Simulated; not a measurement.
## CH6BFOS: molecular dynamics (part 1 of 4)

CH6BFOS, computed with RHF/6-31G*.

It belongs to a series of runs on one base structure; here: dynamics from the highest image of the converged band. Figures and captions count atoms from 1; the log counts them from 0 in places.

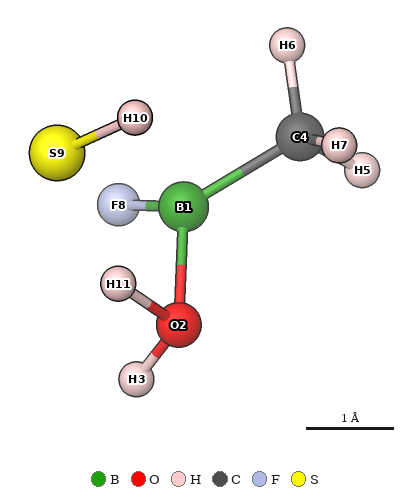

Figure 1. The input geometry (ball-and-stick view, seen at a tilt; atoms are numbered from 1 in the order of the input).

### Input
```yaml
crystal:
  periodic: [false, false, false]
  atoms:
    - { symbol: B, position_ang: [-0.01404, 0.149117, 0.160596] }
    - { symbol: O, position_ang: [0.014024, -0.133307, 1.639335] }
    - { symbol: H, position_ang: [-0.796254, -0.54156, 1.937796] }
    - { symbol: C, position_ang: [1.318205, -0.06963, -0.636936] }
    - { symbol: H, position_ang: [1.439121, -1.134424, -0.835985] }
    - { symbol: H, position_ang: [1.296273, 0.441286, -1.592926] }
    - { symbol: H, position_ang: [2.193268, 0.260451, -0.088689] }
    - { symbol: F, position_ang: [-1.21007, -0.131084, -0.34413] }
    - { symbol: S, position_ang: [-0.125839, 2.43139, 0.867083] }
    - { symbol: H, position_ang: [1.168462, 2.730716, 0.88228] }
    - { symbol: H, position_ang: [-0.02885, 1.025246, 1.806473] }
basis:
  gaussian: { orbitals: "6-31G*" }
hamiltonian:
  xc: hf
md:
  timestep: 0.5
  n_steps: 200
  ensemble: nve
  temperature: 100.0
  initial_velocities: maxwell_boltzmann
  seed: 2337
```

Run as:
```bash
dft run input.yaml --threads 1 --pin off --max-ram 2048MiB --backend cpu --events-out ev --progress --plain --runs-dir out
```

### Output
```
Engine: dft, x86_64-unknown-linux-gnu
Functional definition: HF
  exchange = exact_x
  correlation = 0
975 factors; integrals over basis functions are off by at most 7.1e-4 eV
mean field evaluation 1: about -17355.0884 eV, gradient 3.6e1 eV
mean field evaluation 2: about -17355.1549 eV, gradient 3.6e1 eV
mean field evaluation 4: about -17358.0775 eV, gradient 3.4e0 eV
mean field evaluation 8: about -17358.1146 eV, gradient 1.6e-4 eV
mean field -17358.11463479 eV, -637.8989470759 hartree, gradient 2.1e-5 eV, S^2 0.000000; 0 other end points of the search recorded, 0 dependent functions left out
the calculation of the forces begins
reference -17358.11463479 eV, -637.8989470759 hartree; 25, 25 occupied and 66, 66 virtual orbitals, 975 factors
md step     0: t =     0.00 fs  T =   100.0 K  F+E_penalty+E_count = -17358.11463479 eV  E_kin = 0.116334 eV  conserved = -17357.99830079 eV  (33 SCF iters)
these checks for a lower state are left out or cut short: starts, cluster_reference, orbital_swaps, neighbouring_geometries, increment
975 factors; integrals over basis functions are off by at most 7.2e-4 eV
mean field evaluation 16: about -17358.1081 eV, gradient 1.0e-3 eV
mean field -17358.10809891 eV, -637.8987068868 hartree, gradient 9.8e-6 eV, S^2 0.000000; 0 other end points of the search recorded, 0 dependent functions left out
the calculation of the forces begins
reference -17358.10809891 eV, -637.8987068868 hartree; 25, 25 occupied and 66, 66 virtual orbitals, 975 factors
md step     1: t =     0.50 fs  T =    94.5 K  F+E_penalty+E_count = -17358.10809891 eV  E_kin = 0.109965 eV  conserved = -17357.99813412 eV  (34 SCF iters)
[... from here on the SCF iterations and repeated set-up lines of each step are left out, up to the last step ...]
md step     2: t =     1.00 fs  T =    80.5 K  F+E_penalty+E_count = -17358.09128243 eV  E_kin = 0.093704 eV  conserved = -17357.99757843 eV  (33 SCF iters)
md step     3: t =     1.50 fs  T =    65.2 K  F+E_penalty+E_count = -17358.07282195 eV  E_kin = 0.075868 eV  conserved = -17357.99695418 eV  (27 SCF iters)
md step     4: t =     2.00 fs  T =    56.3 K  F+E_penalty+E_count = -17358.06219249 eV  E_kin = 0.065489 eV  conserved = -17357.99670300 eV  (27 SCF iters)
md step     5: t =     2.50 fs  T =    56.9 K  F+E_penalty+E_count = -17358.06320261 eV  E_kin = 0.066209 eV  conserved = -17357.99699407 eV  (26 SCF iters)
md step     6: t =     3.00 fs  T =    63.6 K  F+E_penalty+E_count = -17358.07152331 eV  E_kin = 0.073961 eV  conserved = -17357.99756262 eV  (26 SCF iters)
md step     7: t =     3.50 fs  T =    69.2 K  F+E_penalty+E_count = -17358.07850868 eV  E_kin = 0.080523 eV  conserved = -17357.99798587 eV  (33 SCF iters)
md step     8: t =     4.00 fs  T =    68.3 K  F+E_penalty+E_count = -17358.07747363 eV  E_kin = 0.079436 eV  conserved = -17357.99803762 eV  (33 SCF iters)
md step     9: t =     4.50 fs  T =    59.8 K  F+E_penalty+E_count = -17358.06728959 eV  E_kin = 0.069522 eV  conserved = -17357.99776730 eV  (34 SCF iters)
md step    10: t =     5.00 fs  T =    46.9 K  F+E_penalty+E_count = -17358.05187484 eV  E_kin = 0.054511 eV  conserved = -17357.99736374 eV  (26 SCF iters)
md step    11: t =     5.50 fs  T =    34.7 K  F+E_penalty+E_count = -17358.03739038 eV  E_kin = 0.040376 eV  conserved = -17357.99701394 eV  (27 SCF iters)
md step    12: t =     6.00 fs  T =    27.9 K  F+E_penalty+E_count = -17358.02928009 eV  E_kin = 0.032437 eV  conserved = -17357.99684326 eV  (27 SCF iters)
md step    13: t =     6.50 fs  T =    28.6 K  F+E_penalty+E_count = -17358.03021367 eV  E_kin = 0.033307 eV  conserved = -17357.99690643 eV  (27 SCF iters)
md step    14: t =     7.00 fs  T =    36.1 K  F+E_penalty+E_count = -17358.03918186 eV  E_kin = 0.041995 eV  conserved = -17357.99718732 eV  (27 SCF iters)
md step    15: t =     7.50 fs  T =    46.6 K  F+E_penalty+E_count = -17358.05180010 eV  E_kin = 0.054212 eV  conserved = -17357.99758837 eV  (28 SCF iters)
md step    16: t =     8.00 fs  T =    55.0 K  F+E_penalty+E_count = -17358.06194804 eV  E_kin = 0.064021 eV  conserved = -17357.99792708 eV  (35 SCF iters)
md step    17: t =     8.50 fs  T =    57.3 K  F+E_penalty+E_count = -17358.06467965 eV  E_kin = 0.066692 eV  conserved = -17357.99798778 eV  (35 SCF iters)
md step    18: t =     9.00 fs  T =    53.1 K  F+E_penalty+E_count = -17358.05946776 eV  E_kin = 0.061803 eV  conserved = -17357.99766474 eV  (35 SCF iters)
md step    19: t =     9.50 fs  T =    46.8 K  F+E_penalty+E_count = -17358.05157371 eV  E_kin = 0.054448 eV  conserved = -17357.99712537 eV  (29 SCF iters)
md step    20: t =    10.00 fs  T =    45.2 K  F+E_penalty+E_count = -17358.04930083 eV  E_kin = 0.052526 eV  conserved = -17357.99677529 eV  (29 SCF iters)
md step    21: t =    10.50 fs  T =    52.4 K  F+E_penalty+E_count = -17358.05793434 eV  E_kin = 0.061016 eV  conserved = -17357.99691785 eV  (35 SCF iters)
md step    22: t =    11.00 fs  T =    67.0 K  F+E_penalty+E_count = -17358.07533927 eV  E_kin = 0.077901 eV  conserved = -17357.99743827 eV  (27 SCF iters)
md step    23: t =    11.50 fs  T =    82.3 K  F+E_penalty+E_count = -17358.09363151 eV  E_kin = 0.095711 eV  conserved = -17357.99792060 eV  (34 SCF iters)
md step    24: t =    12.00 fs  T =    92.2 K  F+E_penalty+E_count = -17358.10528392 eV  E_kin = 0.107237 eV  conserved = -17357.99804644 eV  (34 SCF iters)
md step    25: t =    12.50 fs  T =    94.7 K  F+E_penalty+E_count = -17358.10802070 eV  E_kin = 0.110218 eV  conserved = -17357.99780288 eV  (34 SCF iters)
md step    26: t =    13.00 fs  T =    92.7 K  F+E_penalty+E_count = -17358.10527850 eV  E_kin = 0.107890 eV  conserved = -17357.99738894 eV  (34 SCF iters)
md step    27: t =    13.50 fs  T =    91.4 K  F+E_penalty+E_count = -17358.10334930 eV  E_kin = 0.106318 eV  conserved = -17357.99703096 eV  (34 SCF iters)
md step    28: t =    14.00 fs  T =    95.4 K  F+E_penalty+E_count = -17358.10788074 eV  E_kin = 0.111004 eV  conserved = -17357.99687678 eV  (34 SCF iters)
md step    29: t =    14.50 fs  T =   107.0 K  F+E_penalty+E_count = -17358.12146355 eV  E_kin = 0.124488 eV  conserved = -17357.99697562 eV  (34 SCF iters)
md step    30: t =    15.00 fs  T =   125.0 K  F+E_penalty+E_count = -17358.14275850 eV  E_kin = 0.145466 eV  conserved = -17357.99729290 eV  (34 SCF iters)
md step    31: t =    15.50 fs  T =   145.5 K  F+E_penalty+E_count = -17358.16701338 eV  E_kin = 0.169290 eV  conserved = -17357.99772345 eV  (34 SCF iters)
md step    32: t =    16.00 fs  T =   163.0 K  F+E_penalty+E_count = -17358.18776706 eV  E_kin = 0.189669 eV  conserved = -17357.99809776 eV  (34 SCF iters)
md step    33: t =    16.50 fs  T =   173.1 K  F+E_penalty+E_count = -17358.19955279 eV  E_kin = 0.201338 eV  conserved = -17357.99821500 eV  (34 SCF iters)
md step    34: t =    17.00 fs  T =   174.5 K  F+E_penalty+E_count = -17358.20099583 eV  E_kin = 0.203060 eV  conserved = -17357.99793546 eV  (34 SCF iters)
md step    35: t =    17.50 fs  T =   171.4 K  F+E_penalty+E_count = -17358.19678463 eV  E_kin = 0.199453 eV  conserved = -17357.99733127 eV  (34 SCF iters)
md step    36: t =    18.00 fs  T =   171.6 K  F+E_penalty+E_count = -17358.19633721 eV  E_kin = 0.199583 eV  conserved = -17357.99675458 eV  (35 SCF iters)
md step    37: t =    18.50 fs  T =   182.0 K  F+E_penalty+E_count = -17358.20840047 eV  E_kin = 0.211761 eV  conserved = -17357.99663913 eV  (28 SCF iters)
md step    38: t =    19.00 fs  T =   204.2 K  F+E_penalty+E_count = -17358.23467397 eV  E_kin = 0.237558 eV  conserved = -17357.99711565 eV  (34 SCF iters)
md step    39: t =    19.50 fs  T =   232.2 K  F+E_penalty+E_count = -17358.26795300 eV  E_kin = 0.270090 eV  conserved = -17357.99786288 eV  (34 SCF iters)
md step    40: t =    20.00 fs  T =   256.5 K  F+E_penalty+E_count = -17358.29683906 eV  E_kin = 0.298440 eV  conserved = -17357.99839901 eV  (34 SCF iters)
md step    41: t =    20.50 fs  T =   270.3 K  F+E_penalty+E_count = -17358.31292934 eV  E_kin = 0.314469 eV  conserved = -17357.99846018 eV  (33 SCF iters)
md step    42: t =    21.00 fs  T =   272.4 K  F+E_penalty+E_count = -17358.31499406 eV  E_kin = 0.316898 eV  conserved = -17357.99809653 eV  (36 SCF iters)
md step    43: t =    21.50 fs  T =   267.3 K  F+E_penalty+E_count = -17358.30845790 eV  E_kin = 0.310924 eV  conserved = -17357.99753365 eV  (33 SCF iters)
md step    44: t =    22.00 fs  T =   262.2 K  F+E_penalty+E_count = -17358.30203030 eV  E_kin = 0.305017 eV  conserved = -17357.99701317 eV  (33 SCF iters)
md step    45: t =    22.50 fs  T =   264.0 K  F+E_penalty+E_count = -17358.30388253 eV  E_kin = 0.307167 eV  conserved = -17357.99671602 eV  (32 SCF iters)
md step    46: t =    23.00 fs  T =   276.8 K  F+E_penalty+E_count = -17358.31870217 eV  E_kin = 0.321961 eV  conserved = -17357.99674131 eV  (33 SCF iters)
md step    47: t =    23.50 fs  T =   300.0 K  F+E_penalty+E_count = -17358.34607980 eV  E_kin = 0.348983 eV  conserved = -17357.99709681 eV  (33 SCF iters)
md step    48: t =    24.00 fs  T =   329.0 K  F+E_penalty+E_count = -17358.38044513 eV  E_kin = 0.382767 eV  conserved = -17357.99767853 eV  (33 SCF iters)
md step    49: t =    24.50 fs  T =   356.4 K  F+E_penalty+E_count = -17358.41283399 eV  E_kin = 0.414575 eV  conserved = -17357.99825877 eV  (33 SCF iters)
md step    50: t =    25.00 fs  T =   374.8 K  F+E_penalty+E_count = -17358.43455983 eV  E_kin = 0.436029 eV  conserved = -17357.99853076 eV  (33 SCF iters)
md step    51: t =    25.50 fs  T =   381.4 K  F+E_penalty+E_count = -17358.44193067 eV  E_kin = 0.443669 eV  conserved = -17357.99826207 eV  (33 SCF iters)
md step    52: t =    26.00 fs  T =   380.0 K  F+E_penalty+E_count = -17358.43956558 eV  E_kin = 0.442045 eV  conserved = -17357.99752105 eV  (34 SCF iters)
md step    53: t =    26.50 fs  T =   380.2 K  F+E_penalty+E_count = -17358.43904316 eV  E_kin = 0.442284 eV  conserved = -17357.99675923 eV  (33 SCF iters)
md step    54: t =    27.00 fs  T =   391.5 K  F+E_penalty+E_count = -17358.45198377 eV  E_kin = 0.455458 eV  conserved = -17357.99652558 eV  (33 SCF iters)
md step    55: t =    27.50 fs  T =   416.9 K  F+E_penalty+E_count = -17358.48195227 eV  E_kin = 0.484970 eV  conserved = -17357.99698225 eV  (33 SCF iters)
md step    56: t =    28.00 fs  T =   450.7 K  F+E_penalty+E_count = -17358.52207552 eV  E_kin = 0.524313 eV  conserved = -17357.99776282 eV  (33 SCF iters)
md step    57: t =    28.50 fs  T =   483.1 K  F+E_penalty+E_count = -17358.56037660 eV  E_kin = 0.562041 eV  conserved = -17357.99833546 eV  (33 SCF iters)
md step    58: t =    29.00 fs  T =   506.6 K  F+E_penalty+E_count = -17358.58775407 eV  E_kin = 0.589338 eV  conserved = -17357.99841641 eV  (32 SCF iters)
md step    59: t =    29.50 fs  T =   519.6 K  F+E_penalty+E_count = -17358.60251379 eV  E_kin = 0.604449 eV  conserved = -17357.99806484 eV  (33 SCF iters)
md step    60: t =    30.00 fs  T =   526.3 K  F+E_penalty+E_count = -17358.60975105 eV  E_kin = 0.612224 eV  conserved = -17357.99752750 eV  (33 SCF iters)
md step    61: t =    30.50 fs  T =   533.5 K  F+E_penalty+E_count = -17358.61766865 eV  E_kin = 0.620607 eV  conserved = -17357.99706211 eV  (33 SCF iters)
md step    62: t =    31.00 fs  T =   547.3 K  F+E_penalty+E_count = -17358.63350909 eV  E_kin = 0.636662 eV  conserved = -17357.99684707 eV  (33 SCF iters)
md step    63: t =    31.50 fs  T =   570.5 K  F+E_penalty+E_count = -17358.66063664 eV  E_kin = 0.663676 eV  conserved = -17357.99696029 eV  (33 SCF iters)
md step    64: t =    32.00 fs  T =   601.6 K  F+E_penalty+E_count = -17358.69724984 eV  E_kin = 0.699873 eV  conserved = -17357.99737708 eV  (35 SCF iters)
md step    65: t =    32.50 fs  T =   635.1 K  F+E_penalty+E_count = -17358.73682416 eV  E_kin = 0.738863 eV  conserved = -17357.99796126 eV  (33 SCF iters)
md step    66: t =    33.00 fs  T =   663.5 K  F+E_penalty+E_count = -17358.77038682 eV  E_kin = 0.771921 eV  conserved = -17357.99846555 eV  (33 SCF iters)
md step    67: t =    33.50 fs  T =   680.7 K  F+E_penalty+E_count = -17358.79048538 eV  E_kin = 0.791891 eV  conserved = -17357.99859451 eV  (33 SCF iters)
md step    68: t =    34.00 fs  T =   685.5 K  F+E_penalty+E_count = -17358.79567826 eV  E_kin = 0.797495 eV  conserved = -17357.99818296 eV  (33 SCF iters)
md step    69: t =    34.50 fs  T =   683.7 K  F+E_penalty+E_count = -17358.79277368 eV  E_kin = 0.795363 eV  conserved = -17357.99741019 eV  (32 SCF iters)
md step    70: t =    35.00 fs  T =   685.1 K  F+E_penalty+E_count = -17358.79381401 eV  E_kin = 0.797019 eV  conserved = -17357.99679510 eV  (33 SCF iters)
md step    71: t =    35.50 fs  T =   697.5 K  F+E_penalty+E_count = -17358.80822613 eV  E_kin = 0.811413 eV  conserved = -17357.99681284 eV  (33 SCF iters)
md step    72: t =    36.00 fs  T =   720.7 K  F+E_penalty+E_count = -17358.83583123 eV  E_kin = 0.838376 eV  conserved = -17357.99745566 eV  (33 SCF iters)
md step    73: t =    36.50 fs  T =   746.7 K  F+E_penalty+E_count = -17358.86694456 eV  E_kin = 0.868697 eV  conserved = -17357.99824719 eV  (33 SCF iters)
md step    74: t =    37.00 fs  T =   765.7 K  F+E_penalty+E_count = -17358.88939949 eV  E_kin = 0.890725 eV  conserved = -17357.99867409 eV  (33 SCF iters)
md step    75: t =    37.50 fs  T =   771.7 K  F+E_penalty+E_count = -17358.89634380 eV  E_kin = 0.897800 eV  conserved = -17357.99854402 eV  (33 SCF iters)
md step    76: t =    38.00 fs  T =   766.3 K  F+E_penalty+E_count = -17358.88942926 eV  E_kin = 0.891425 eV  conserved = -17357.99800411 eV  (33 SCF iters)
md step    77: t =    38.50 fs  T =   756.0 K  F+E_penalty+E_count = -17358.87680016 eV  E_kin = 0.879442 eV  conserved = -17357.99735778 eV  (34 SCF iters)
md step    78: t =    39.00 fs  T =   749.2 K  F+E_penalty+E_count = -17358.86847113 eV  E_kin = 0.871584 eV  conserved = -17357.99688754 eV  (34 SCF iters)
md step    79: t =    39.50 fs  T =   752.2 K  F+E_penalty+E_count = -17358.87182430 eV  E_kin = 0.875053 eV  conserved = -17357.99677119 eV  (27 SCF iters)
md step    80: t =    40.00 fs  T =   766.5 K  F+E_penalty+E_count = -17358.88870799 eV  E_kin = 0.891651 eV  conserved = -17357.99705743 eV  (27 SCF iters)
md step    81: t =    40.50 fs  T =   788.2 K  F+E_penalty+E_count = -17358.91464483 eV  E_kin = 0.916986 eV  conserved = -17357.99765909 eV  (34 SCF iters)
md step    82: t =    41.00 fs  T =   809.7 K  F+E_penalty+E_count = -17358.94029602 eV  E_kin = 0.941946 eV  conserved = -17357.99834962 eV  (34 SCF iters)
md step    83: t =    41.50 fs  T =   822.1 K  F+E_penalty+E_count = -17358.95515591 eV  E_kin = 0.956360 eV  conserved = -17357.99879548 eV  (34 SCF iters)
md step    84: t =    42.00 fs  T =   820.1 K  F+E_penalty+E_count = -17358.95277343 eV  E_kin = 0.954082 eV  conserved = -17357.99869111 eV  (34 SCF iters)
md step    85: t =    42.50 fs  T =   805.7 K  F+E_penalty+E_count = -17358.93526729 eV  E_kin = 0.937270 eV  conserved = -17357.99799756 eV  (33 SCF iters)
md step    86: t =    43.00 fs  T =   787.8 K  F+E_penalty+E_count = -17358.91358422 eV  E_kin = 0.916481 eV  conserved = -17357.99710303 eV  (34 SCF iters)
md step    87: t =    43.50 fs  T =   777.8 K  F+E_penalty+E_count = -17358.90143305 eV  E_kin = 0.904807 eV  conserved = -17357.99662583 eV  (27 SCF iters)
md step    88: t =    44.00 fs  T =   781.5 K  F+E_penalty+E_count = -17358.90606925 eV  E_kin = 0.909164 eV  conserved = -17357.99690574 eV  (27 SCF iters)
md step    89: t =    44.50 fs  T =   795.6 K  F+E_penalty+E_count = -17358.92328746 eV  E_kin = 0.925583 eV  conserved = -17357.99770415 eV  (33 SCF iters)
md step    90: t =    45.00 fs  T =   810.1 K  F+E_penalty+E_count = -17358.94089768 eV  E_kin = 0.942448 eV  conserved = -17357.99844927 eV  (34 SCF iters)
md step    91: t =    45.50 fs  T =   815.4 K  F+E_penalty+E_count = -17358.94725083 eV  E_kin = 0.948539 eV  conserved = -17357.99871147 eV  (34 SCF iters)
md step    92: t =    46.00 fs  T =   807.6 K  F+E_penalty+E_count = -17358.93790646 eV  E_kin = 0.939471 eV  conserved = -17357.99843503 eV  (34 SCF iters)
md step    93: t =    46.50 fs  T =   789.9 K  F+E_penalty+E_count = -17358.91678155 eV  E_kin = 0.918935 eV  conserved = -17357.99784664 eV  (34 SCF iters)
md step    94: t =    47.00 fs  T =   769.8 K  F+E_penalty+E_count = -17358.89284743 eV  E_kin = 0.895594 eV  conserved = -17357.99725389 eV  (34 SCF iters)
md step    95: t =    47.50 fs  T =   755.1 K  F+E_penalty+E_count = -17358.87534133 eV  E_kin = 0.878437 eV  conserved = -17357.99690424 eV  (26 SCF iters)
md step    96: t =    48.00 fs  T =   750.3 K  F+E_penalty+E_count = -17358.86978082 eV  E_kin = 0.872852 eV  conserved = -17357.99692869 eV  (26 SCF iters)
md step    97: t =    48.50 fs  T =   755.2 K  F+E_penalty+E_count = -17358.87582742 eV  E_kin = 0.878503 eV  conserved = -17357.99732403 eV  (27 SCF iters)
md step    98: t =    49.00 fs  T =   764.5 K  F+E_penalty+E_count = -17358.88736627 eV  E_kin = 0.889423 eV  conserved = -17357.99794286 eV  (34 SCF iters)
md step    99: t =    49.50 fs  T =   770.6 K  F+E_penalty+E_count = -17358.89494756 eV  E_kin = 0.896448 eV  conserved = -17357.99849971 eV  (34 SCF iters)
md step   100: t =    50.00 fs  T =   766.5 K  F+E_penalty+E_count = -17358.89032318 eV  E_kin = 0.891665 eV  conserved = -17357.99865824 eV  (33 SCF iters)
md step   101: t =    50.50 fs  T =   750.7 K  F+E_penalty+E_count = -17358.87155690 eV  E_kin = 0.873321 eV  conserved = -17357.99823623 eV  (34 SCF iters)
md step   102: t =    51.00 fs  T =   729.0 K  F+E_penalty+E_count = -17358.84551987 eV  E_kin = 0.848088 eV  conserved = -17357.99743157 eV  (34 SCF iters)
md step   103: t =    51.50 fs  T =   711.6 K  F+E_penalty+E_count = -17358.82462026 eV  E_kin = 0.827828 eV  conserved = -17357.99679210 eV  (34 SCF iters)
md step   104: t =    52.00 fs  T =   706.4 K  F+E_penalty+E_count = -17358.81854631 eV  E_kin = 0.821747 eV  conserved = -17357.99679902 eV  (27 SCF iters)
md step   105: t =    52.50 fs  T =   713.3 K  F+E_penalty+E_count = -17358.82718667 eV  E_kin = 0.829760 eV  conserved = -17357.99742690 eV  (34 SCF iters)
md step   106: t =    53.00 fs  T =   724.5 K  F+E_penalty+E_count = -17358.84099746 eV  E_kin = 0.842819 eV  conserved = -17357.99817857 eV  (34 SCF iters)
md step   107: t =    53.50 fs  T =   730.5 K  F+E_penalty+E_count = -17358.84834077 eV  E_kin = 0.849803 eV  conserved = -17357.99853816 eV  (33 SCF iters)
```

The run behind this (11 atoms in its input) took 2.9 min on one thread of AMD EPYC 9R45 (Zen 5), with a peak memory of 0.19 GiB. The host was shared, so the time is rough. The program was a development build.
